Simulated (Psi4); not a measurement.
## Geometry relaxation, with input and output: H₂O (part 1 of 3)

- system: H₂O, SMILES O
- method: MP2/def2-SVP, RHF (Psi4 1.11)

The geometry comes from this level: PBE0-D4/def2-TZVP.

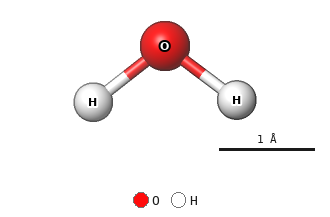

*The starting structure (ball-and-stick view, seen on its broad side).*

## Input file (job.inp)
```
memory 1600 mb

molecule {
  O     -0.302700     0.200200    -0.140600
  H      0.466500     0.548400     0.315300
  H     -0.163800    -0.748600    -0.174700
}

set {
  basis def2-SVP
  geom_maxiter 60
  num_frozen_docc 1
}

energy_value, wavefunction = optimize("mp2", return_wfn=True)
print_variables()
```

Run on 1 thread of AMD EPYC (Zen 5), 32 GiB of memory available, shared host.

Launch command:
```bash
psi4 -n 1 job.inp job.out
```

## Output
```
Psi4 1.11 release

gradient() will perform analytic gradient computation.
    SCF Algorithm Type (re)set to DF.

   => Loading Basis Set <=

    Name: DEF2-SVP
    Role: ORBITAL
    Keyword: BASIS

         ---------------------------------------------------------
                                   SCF
                              RHF Reference
                        1 Threads,   1525 MiB Core
         ---------------------------------------------------------

  ==> Geometry <==

    Molecular point group: cs
    Full point group: Cs

    Geometry (in Angstrom), charge = 0, multiplicity = 1:

       Center              X                  Y                   Z               Mass
    ------------   -----------------  -----------------  -----------------  -----------------
         O           -0.055925643038     0.033779815022     0.000000000000    15.994914619570
         H            0.837534416035     0.383759547066     0.000000000000     1.007825032230
         H            0.050046123072    -0.919869724792     0.000000000000     1.007825032230

  Running in cs symmetry.

  Rotational constants: A =     27.63130  B =     14.42217  C =      9.47611 [cm^-1]
  Rotational constants: A = 828365.51350  B = 432365.83576  C = 284086.65158 [MHz]
  Nuclear repulsion =    9.171300754468179

  Charge       = 0
  Multiplicity = 1
  Electrons    = 10
  Nalpha       = 5
  Nbeta        = 5

  ==> Algorithm <==

  SCF Algorithm Type is DF.
  DIIS enabled.
  MOM disabled.
  Fractional occupation disabled.
  Guess Type is SAD.
  Energy threshold   = 1.00e-10
  Density threshold  = 1.00e-10
  Integral threshold = 1.00e-12

  ==> Primary Basis <==

  Basis Set: DEF2-SVP
    Blend: DEF2-SVP
    Number of shells: 12
    Number of basis functions: 24
    Number of Cartesian functions: 25
    Spherical Harmonics?: true
    Max angular momentum: 2

   => Loading Basis Set <=

    Name: (DEF2-SVP AUX)
    Role: JKFIT
    Keyword: DF_BASIS_SCF

  ==> Integral Setup <==

  DFHelper Memory: AOs need 0.001 GiB; user supplied 1.118 GiB.
  SCF_SUBTYPE=INCORE selected. In-core MEM_DF algorithm will be used.
  Using in-core AOs.

  ==> MemDFJK: Density-Fitted J/K Matrices <==

    J tasked:                   Yes
    K tasked:                   Yes
    wK tasked:                   No
    Memory [MiB]:              1144
    Algorithm:                 Core
    Schwarz Cutoff:           1E-12
    Mask sparsity (%):       0.0000
    Fitting Condition:        1E-10

   => Auxiliary Basis Set <=

  Basis Set: (DEF2-SVP AUX)
    Blend: DEF2-UNIVERSAL-JKFIT
    Number of shells: 37
    Number of basis functions: 113
    Number of Cartesian functions: 133
    Spherical Harmonics?: true
    Max angular momentum: 4

  Minimum eigenvalue in the overlap matrix is 3.7825915879E-02.
  Reciprocal condition number of the overlap matrix is 9.8761091288E-03.
    Using symmetric orthogonalization.

  ==> Pre-Iterations <==

  SCF Guess: Superposition of Atomic Densities via on-the-fly atomic UHF (no occupation information).

   -------------------------
    Irrep   Nso     Nmo
   -------------------------
     A'        18      18
     A"         6       6
   -------------------------
    Total      24      24
   -------------------------

  ==> Iterations <==

                           Total Energy        Delta E     RMS |[F,P]|

   @DF-RHF iter SAD:   -75.45372974727047   -7.54537e+01   0.00000e+00
   @DF-RHF iter   1:   -75.88773923439336   -4.34009e-01   2.19728e-02 DIIS/ADIIS
   @DF-RHF iter   2:   -75.94112453540065   -5.33853e-02   1.25419e-02 DIIS/ADIIS
   @DF-RHF iter   3:   -75.96028988360763   -1.91653e-02   1.49492e-03 DIIS/ADIIS
   @DF-RHF iter   4:   -75.96080207166162   -5.12188e-04   2.67182e-04 DIIS/ADIIS
   @DF-RHF iter   5:   -75.96082160143133   -1.95298e-05   4.85092e-05 DIIS
   @DF-RHF iter   6:   -75.96082250734248   -9.05911e-07   7.84011e-06 DIIS
   @DF-RHF iter   7:   -75.96082253418750   -2.68450e-08   1.09996e-06 DIIS
   @DF-RHF iter   8:   -75.96082253474036   -5.52859e-10   2.55429e-07 DIIS
   @DF-RHF iter   9:   -75.96082253477408   -3.37224e-11   4.12218e-08 DIIS
   @DF-RHF iter  10:   -75.96082253477483   -7.53175e-13   3.47526e-09 DIIS
   @DF-RHF iter  11:   -75.96082253477488   -4.26326e-14   5.73701e-10 DIIS
   @DF-RHF iter  12:   -75.96082253477483    4.26326e-14   3.99866e-11 DIIS
  Energy and wave function converged.

  ==> Post-Iterations <==

    Orbital Energies [Eh]
    ---------------------

    Doubly Occupied:

       1Ap   -20.545802     2Ap    -1.317280     3Ap    -0.703415
       4Ap    -0.566680     1App   -0.497699

    Virtual:

       5Ap     0.175990     6Ap     0.254954     7Ap     0.795208
       8Ap     0.864528     9Ap     1.184893     2App    1.202193
      10Ap     1.269060    11Ap     1.339296     3App    1.595859
      12Ap     1.671945     4App    1.811961    13Ap     2.054906
      14Ap     2.560108    15Ap     2.598044     5App    3.323280
       6App    3.386397    16Ap     3.566668    17Ap     3.905917
      18Ap     4.229157

    Final Occupation by Irrep:
             Ap   App
    DOCC [     4,    1 ]
    NA   [     4,    1 ]
    NB   [     4,    1 ]

  @DF-RHF Final Energy:   -75.96082253477483

   => Energetics <=

    Nuclear Repulsion Energy =              9.1713007544681791
    One-Electron Energy =                -123.0024971558811302
    Two-Electron Energy =                  37.8703738666381184
    Total Energy =                        -75.9608225347748345

Computation Completed

Properties will be evaluated at   0.000000,   0.000000,   0.000000 [a0]

Properties computed using the SCF density matrix

 Multipole Moments:

 ------------------------------------------------------------------------------------
     Multipole            Electronic (a.u.)      Nuclear  (a.u.)        Total (a.u.)
 ------------------------------------------------------------------------------------

 L = 1.  Multiply by 2.5417464519 to convert [e a0] to [Debye]
 Dipole X            :         -0.1155562            0.8318109            0.7162547
 Dipole Y            :          0.0697856           -0.5024246           -0.4326391
 Dipole Z            :          0.0000000            0.0000000            0.0000000
 Magnitude           :                                                    0.8367780

 ------------------------------------------------------------------------------------

	total time  =          0 seconds =       0.00 minutes

  //>>>>>>>>>>>>>>>>>>>>>>>>>>>>>>>>>>>//
  //               DFMP2               //
  //<<<<<<<<<<<<<<<<<<<<<<<<<<<<<<<<<<<//

   => Loading Basis Set <=

    Name: (DEF2-SVP AUX)
    Role: RIFIT
    Keyword: DF_BASIS_MP2

	 --------------------------------------------------------
	                          DF-MP2
	      2nd-Order Density-Fitted Moller-Plesset Theory
	              RMP2 Wavefunction,   1 Threads

	 --------------------------------------------------------

   => Auxiliary Basis Set <=

  Basis Set: (DEF2-SVP AUX)
    Blend: DEF2-SVP-RI
    Number of shells: 28
    Number of basis functions: 76
    Number of Cartesian functions: 85
    Spherical Harmonics?: true
    Max angular momentum: 3

	 --------------------------------------------------------
	                 NBF =    24, NAUX =    76
	 --------------------------------------------------------
	   CLASS    FOCC     OCC    AOCC    AVIR     VIR    FVIR
	   PAIRS       1       5       4      19      19       0
	 --------------------------------------------------------

  DFHelper Memory: AOs need 0.001 GiB; user supplied 1.118 GiB.
  SCF_SUBTYPE=INCORE selected. In-core MEM_DF algorithm will be used.
  Using in-core AOs.

         ------------------------------------------------------------
                                     CPHF
         ------------------------------------------------------------

  ==> Geometry <==

    Molecular point group: cs
    Full point group: Cs

    Geometry (in Angstrom), charge = 0, multiplicity = 1:

       Center              X                  Y                   Z               Mass
    ------------   -----------------  -----------------  -----------------  -----------------
         O           -0.055925643038     0.033779815022     0.000000000000    15.994914619570
         H            0.837534416035     0.383759547066     0.000000000000     1.007825032230
         H            0.050046123072    -0.919869724792     0.000000000000     1.007825032230

  Nuclear repulsion =    9.171300754468179
  Reference energy  =  -75.960822534774834

  ==> Basis Set <==

  Basis Set: DEF2-SVP
    Blend: DEF2-SVP
    Number of shells: 12
    Number of basis functions: 24
    Number of Cartesian functions: 25
    Spherical Harmonics?: true
    Max angular momentum: 2

   Number of roots    =         1
   Preconditioning    =    JACOBI
   Convergence cutoff =     1E-06
   Maximum iterations =       100

   => Auxiliary Basis Set <=

  Basis Set: (DEF2-SVP AUX)
    Blend: DEF2-UNIVERSAL-JKFIT
    Number of shells: 37
    Number of basis functions: 113
    Number of Cartesian functions: 133
    Spherical Harmonics?: true
    Max angular momentum: 4

  ==> CPHF Iterations <==

  => Iterations <=

             Iter  Converged  Remaining    Residual
  CGR           1          0          1   2.721E-02
  CGR           2          0          1   1.163E-02
  CGR           3          0          1   1.762E-03
  CGR           4          0          1   3.029E-04
  CGR           5          0          1   7.143E-05
  CGR           6          0          1   9.700E-06
  CGR           7          0          1   1.131E-06
  CGR           8          1          0   9.052E-08

    CGRSolver converged.

  ==> DFCorrGrad: Density-Fitted Correlated Gradients <==

    Integrals threads:           1
    Memory [GiB]:            1.118
    Schwarz Cutoff:          0E+00
    Fitting Condition:       1E-10

   => Auxiliary Basis Set <=

  Basis Set: (DEF2-SVP AUX)
    Blend: DEF2-UNIVERSAL-JKFIT
    Number of shells: 37
    Number of basis functions: 113
    Number of Cartesian functions: 133
    Spherical Harmonics?: true
    Max angular momentum: 4

	-----------------------------------------------------------
	 ==================> DF-MP2 Energies <====================
	-----------------------------------------------------------
	 Reference Energy          =     -75.9608225347748345 [Eh]
	 Singles Energy            =      -0.0000000000000000 [Eh]
	 Same-Spin Energy          =      -0.0505180731905223 [Eh]
	 Opposite-Spin Energy      =      -0.1505762728022029 [Eh]
	 Correlation Energy        =      -0.2010943459927252 [Eh]
	 Total Energy              =     -76.1619168807675635 [Eh]
	-----------------------------------------------------------
	 ================> DF-SCS-MP2 Energies <==================
	-----------------------------------------------------------
	 SCS Same-Spin Scale       =       0.3333333333333333 [-]
	 SCS Opposite-Spin Scale   =       1.2000000000000000 [-]
	 SCS Same-Spin Energy      =      -0.0168393577301741 [Eh]
	 SCS Opposite-Spin Energy  =      -0.1806915273626435 [Eh]
	 SCS Correlation Energy    =      -0.1975308850928176 [Eh]
	 SCS Total Energy          =     -76.1583534198676517 [Eh]
	-----------------------------------------------------------

  -Total Gradient:
     Atom            X                  Y                   Z
    ------   -----------------  -----------------  -----------------
       1        0.006972986986    -0.004254069646     0.000000000000
       2       -0.002952538292     0.002984119553     0.000000000000
       3       -0.004020448693     0.001269950094     0.000000000000

	total time  =          0 seconds =       0.00 minutes

    			-----------------------------------------

    			 OPTKING 3.0: for geometry optimizations

    			        with contributions from

    			-----------------------------------------

	                            ===> Fragment 1 <==

	 Z (Atomic Numbers)          Masses                          Geom
	       8.000000            15.994915         -0.10568415  0.06383460  0.00000000
	       1.000000             1.007825          1.58271067  0.72520044  0.00000000
	       1.000000             1.007825          0.09457347 -1.73830185  0.00000000

	 - Coordinate -           - BOHR/RAD -       - ANG/DEG -
	 R(1,2)           =         1.813307           0.959561
	 R(1,3)           =         1.813229           0.959519
	 B(2,1,3)         =         1.833470         105.050087

	        --- Internal Coordinate Step in ANG or DEG, aJ/ANG or AJ/DEG ---
	-------------------------------------------------------------------------------
	           Coordinate      Previous         Force          Change          New
	           ----------      --------        ------          ------        ------
	               R(1,2)       0.95956        0.01368        0.00158       0.96114
	               R(1,3)       0.95952        0.01406        0.00162       0.96114
	             B(2,1,3)     105.05009       -0.00053       -2.49858     102.55151
	-------------------------------------------------------------------------------

	                                 ==> Convergence Check <==

	Measures of convergence in internal coordinates in au.

	Criteria marked as inactive (o), active & met (*), and active & unmet ( ).

	----------------------------------------------------------------------------------------------~
	   Step    Total Energy     Delta E     Max Force     RMS Force      Max Disp      RMS Disp   ~
	----------------------------------------------------------------------------------------------~
	  Convergence Criteria     1.00e-06 *    3.00e-04 *             o    1.20e-03 *             o~
	----------------------------------------------------------------------------------------------~
	     1     -76.16191688   -7.62e+01      6.99e-03      4.26e-03 o    4.36e-02      2.53e-02 o  ~
	----------------------------------------------------------------------------------------------

Next Geometry in Ang
	Fragment 1 (Ang)

	    O  -0.0658847795   0.0398132899   0.0000000000
	    H   0.8364803890   0.3707660772   0.0000000000
	    H   0.0610592865  -0.9129097298   0.0000000000

    Structure for next step:
    Molecular point group: cs
    Full point group: Cs

    Geometry (in Angstrom), charge = 0, multiplicity = 1:

    O           -0.057597506279     0.034792668390     0.000000000000
    H            0.844767662259     0.365745455633     0.000000000000
    H            0.069346559730    -0.917930351314     0.000000000000

gradient() will perform analytic gradient computation.
    SCF Algorithm Type (re)set to DF.

  ==> Geometry <==

    Molecular point group: cs
    Full point group: Cs

    Geometry (in Angstrom), charge = 0, multiplicity = 1:

       Center              X                  Y                   Z               Mass
    ------------   -----------------  -----------------  -----------------  -----------------
         O           -0.057597506279     0.034792668390     0.000000000000    15.994914619570
         H            0.844767662259     0.365745455633     0.000000000000     1.007825032230
         H            0.069346559730    -0.917930351314     0.000000000000     1.007825032230

  Running in cs symmetry.

  Rotational constants: A =     26.04928  B =     14.87415  C =      9.46795 [cm^-1]
  Rotational constants: A = 780937.75967  B = 445915.94874  C = 283841.99324 [MHz]
  Nuclear repulsion =    9.161994561232877

  Charge       = 0
  Multiplicity = 1
  Electrons    = 10
  Nalpha       = 5
  Nbeta        = 5

  ==> Algorithm <==

  SCF Algorithm Type is DF.
  DIIS enabled.
  MOM disabled.
  Fractional occupation disabled.
  Guess Type is READ.
  Energy threshold   = 1.00e-10
  Density threshold  = 1.00e-10
  Integral threshold = 1.00e-12

   => Loading Basis Set <=

    Name: DEF2-SVP
    Role: ORBITAL
    Keyword: BASIS

  Reading orbitals from file scr/job.default.7324.180.npy, no projection.

   => Auxiliary Basis Set <=

  Basis Set: (DEF2-SVP AUX)
    Blend: DEF2-UNIVERSAL-JKFIT
    Number of shells: 37
    Number of basis functions: 113
    Number of Cartesian functions: 133
    Spherical Harmonics?: true
    Max angular momentum: 4

  Minimum eigenvalue in the overlap matrix is 3.7409994717E-02.
  Reciprocal condition number of the overlap matrix is 9.7297543937E-03.
    Using symmetric orthogonalization.

  ==> Pre-Iterations <==

  SCF Guess: Orbitals guess was supplied from a previous computation.

   -------------------------------------------------------
    Irrep   Nso     Nmo     Nalpha   Nbeta   Ndocc  Nsocc
   -------------------------------------------------------
     A'        18      18       4       4       4       0
     A"         6       6       1       1       1       0
   -------------------------------------------------------
    Total      24      24       5       5       5       0
   -------------------------------------------------------

  ==> Iterations <==

                           Total Energy        Delta E     RMS |[F,P]|
```

The Psi4 run behind this (3 atoms in its input) took 2 s of wall time on one thread of AMD EPYC 9R45 (Zen 5). The machine was shared, so the time is rough.
